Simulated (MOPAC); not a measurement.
# PM6-D3H4 run of AlHSeF2 (SMILES [F][Al]([F])[SeH])

What is the vertical ionisation energy of AlHSeF2 at PM6-D3H4? 

Program for the calculation: MOPAC 23.2.5.

5 further runs of the same task are left out: 5 set aside as unsound or not needed.

## Step 1: The structure to begin with

AlHSeF2 has 5 atoms, charge 0, and is taken as a singlet. SMILES: `[F][Al]([F])[SeH]`. The shape was relaxed beforehand at PM6-D3H4.

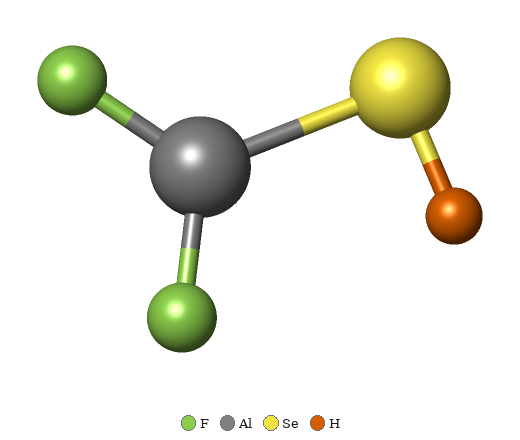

The structure, seen from a chosen angle (fluorine green, aluminium grey, selenium yellow, hydrogen orange).

## Step 2: The harmonic vibrations at PM6-D3H4

Contents of calc.mop:

```
THERMO(298,398,100) FORCE PM6-D3H4 THREADS=1 AUX(PRECISION=6)
PM6-D3H4 frequencies

F      0.885160 +1    -0.402979 +1     1.996583 +1
Al     0.408676 +1    -0.271145 +1     0.447947 +1
F      1.222172 +1    -1.171885 +1    -0.641083 +1
Se    -1.322630 +1     1.098863 +1    -0.248410 +1
H     -1.105048 +1     0.658407 +1    -1.638301 +1
```

Launch:

```bash
$ mopac calc.mop
```

calc.out:

```text
MOPAC v23.2.5
PM6-D3H4 CALCULATION RESULTS
[...]
           Empirical Formula: H F2 Al Se  =     5 atoms
      MOLECULAR POINT GROUP   :   Cs
[...]
 DIPOLE           X         Y         Z       TOTAL
 POINT-CHG.     1.307    -1.299    -0.000     1.842
 HYBRID        -0.003     0.782    -0.001     0.782
 SUM            1.304    -0.517    -0.001     1.402
          GRADIENT NORM =   0.05480
[...]
          ZERO POINT ENERGY       9.408 KCAL/MOL
[...]
 FREQUENCY           149.14         Al2 -- Se4         +46.5% (248.9%)      0.0%
[...]
 FREQUENCY           205.14         Al2 -- F 3         +32.7% ( 71.0%)      0.0%
[...]
 FREQUENCY           807.56         Se4 -- H 5         +97.6% ( 98.6%)      0.6%
[...]
 FREQUENCY           936.81         Al2 -- F 3         +45.0% ( 79.0%)     76.4%
[...]
 FREQUENCY          1042.35         F 1 -- Al2         +44.2% ( 81.6%)     92.2%
[...]
 FREQUENCY          2476.93         Se4 -- H 5        +100.0% (100.0%)    100.0%
[...]
   TEMP. (K)   PARTITION FUNCTION   H.O.F.    ENTHALPY  HEAT CAPACITY ENTROPY
                                   KCAL/MOL   CAL/MOLE    CAL/K/MOL  CAL/K/MOL
 298.00  VIB.     0.7839D+01                  1631.5107     9.9917     9.5669
         ROT.     0.2188D+06                   888.2803     2.9808    27.4155
         INT.     0.1715D+07                  2519.7910    12.9725    36.9824
         TRA.     0.1687D+28                  1480.4672     4.9680    40.8222
         TOT.                     -204.118    4000.2582    17.9405    77.8046
 298.00  VIB.     0.7839D+01                  1631.5107     9.9917     9.5669
         ROT.     0.2188D+06                   888.2803     2.9808    27.4155
[...]
           FORCE CONSTANT IN CARTESIAN COORDINATES (Millidynes/A)
    ATOM   CHEMICAL       X               Y               Z
   NUMBER   SYMBOL  FORCE CONSTANT  FORCE CONSTANT  FORCE CONSTANT
      1       F        6.520341        0.247422        0.101502
      2      Al        8.436088        7.360515        0.701399
      3       F        1.441409        5.235262        0.100731
      4      Se        3.667664        4.467574        0.082418
      5       H        2.639438        1.336575        0.026563
[...]
 * JOB ENDED NORMALLY *
[...]
```

It took 0.1 s on 1 thread of Arm Neoverse V2, shared host.

## Step 3: The doublet cation: a single-point energy at PM6-D3H4

Contents of run.mop:

```
PM6-D3H4 1SCF DOUBLET CHARGE=1 DISP AUX(PRECISION=6) T=10M THREADS=1
PM6-D3H4 energy

F 0.885160 1 -0.402979 1 1.996583 1
Al 0.408676 1 -0.271145 1 0.447947 1
F 1.222172 1 -1.171885 1 -0.641083 1
Se -1.322630 1 1.098863 1 -0.248410 1
H -1.105048 1 0.658407 1 -1.638301 1
```

Launch:

```bash
$ mopac run.mop
```

run.out, shortened:

```text
MOPAC v23.2.5
PM6-D3H4 CALCULATION RESULTS
[...]
           Empirical Formula: H F2 Al Se  =     5 atoms
      MOLECULAR POINT GROUP   :   Cs
[...]
     SCF FIELD WAS ACHIEVED
[...]
                              SUM =          7.52946 KCAL/MOL = FINAL HEAT OF FORMATION
          TOTAL ENERGY            =      -1144.26118 EV
          ELECTRONIC ENERGY       =      -2150.03852 EV
          CORE-CORE REPULSION     =       1005.77735 EV
          COSMO AREA              =        114.48 SQUARE ANGSTROMS
          COSMO VOLUME            =        102.96 CUBIC ANGSTROMS
          IONIZATION POTENTIAL    =         16.909309 EV
          ALPHA SOMO LUMO (EV)    =        -16.909 -4.799
          BETA  SOMO LUMO (EV)    =        -17.164 -8.977
          NO. OF ALPHA ELECTRONS  =         12
          NO. OF BETA  ELECTRONS  =         11
          MOLECULAR WEIGHT        =        144.9462         POINT GROUP:  Cs
[...]
                             CARTESIAN COORDINATES
   1    F        0.885160000    -0.402979000     1.996583000
   2   Al        0.408676000    -0.271145000     0.447947000
   3    F        1.222172000    -1.171885000    -0.641083000
   4   Se       -1.322630000     1.098863000    -0.248410000
   5    H       -1.105048000     0.658407000    -1.638301000
           Empirical Formula: H F2 Al Se  =     5 atoms
      MOLECULAR POINT GROUP   :   Cs
[...]
              NET ATOMIC CHARGES AND DIPOLE CONTRIBUTIONS
  ATOM NO.   TYPE          CHARGE      No. of ELECS.   s-Pop       p-Pop       d-Pop
    1          F          -0.344921        7.3449     1.96502     5.37990
    2         Al           1.031079        1.9689     0.79871     1.10729     0.06292
    3          F          -0.366212        7.3662     1.96531     5.40090
    4         Se           0.558170        5.4418     1.98313     3.45870
    5          H           0.121884        0.8781     0.87812
 DIPOLE           X         Y         Z       TOTAL
 POINT-CHG.    -3.980     3.054    -2.136     5.452
 HYBRID         0.336    -0.356    -0.358     0.607
 SUM           -3.643     2.699    -2.494     5.175
[...]
                    (S**2)  =    0.755907
[...]
 * JOB ENDED NORMALLY *
[...]
```

Wall time 0.04 s (1 thread of Arm Neoverse V2, shared host).

## Step 4: Summary of results

Level: PM6-D3H4.

| quantity | value |
| --- | --- |
| run 2, PM6-D3H4: heat of formation | -204.1 kcal/mol |
| run 2, PM6-D3H4: lowest harmonic wavenumber | 149 cm⁻¹ |
| run 2, PM6-D3H4: highest harmonic wavenumber | 2477 cm⁻¹ |
| run 2, PM6-D3H4: zero-point energy | 39.4 kJ/mol |
| doublet cation: total energy | -42.05082 Eh |
| doublet cation: HOMO energy (over α and β) | -16.91 eV |
| doublet cation: LUMO energy (over α and β) | -8.98 eV |
| doublet cation: dispersion energy | -0.98 kJ/mol |
| doublet cation: heat of formation | 7.5 kcal/mol |
| doublet cation: ⟨S²⟩ | 0.756 |
| vertical ionisation energy (to the doublet cation) | 9.178 eV |

The vertical ionisation energy comes to 9.18 eV (886 kJ/mol). All 9 modes (run 2, PM6-D3H4) are real, so the shape is a minimum at this level.
